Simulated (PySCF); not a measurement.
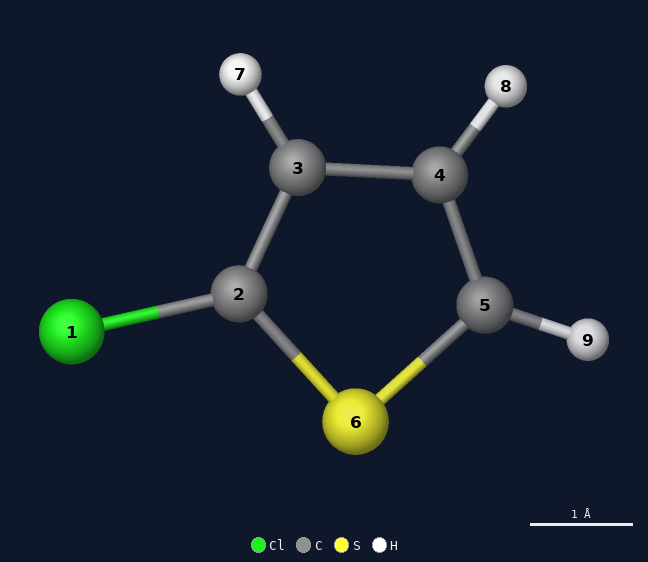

The view is orthographic, and the bar gives the scale. Computed geometry: PBE0-D3(BJ)/def2-SVP optimisation. No frequency run is at hand to confirm it as a minimum.

Give an XYZ file in the frame of the picture: x to the right, y up, z towards the viewer, origin at the mean of the atomic positions.

```xyz
9
C4H3ClS
Cl  -2.82  -0.86   0.44
C   -1.17  -0.49   0.17
C   -0.60   0.75   0.16
C    0.80   0.68  -0.09
C    1.25  -0.60  -0.27
S   -0.03  -1.75  -0.12
H   -1.16   1.67   0.33
H    1.46   1.55  -0.15
H    2.26  -0.94  -0.48
```

Time and hardware: the PBE0-D3(BJ)/def2-SVP geometry optimisation behind this (9 atoms in its input) took 27 s on one thread of Arm Neoverse V2, with a peak memory of 0.43 GiB. The host was shared with other jobs, which can slow a run.
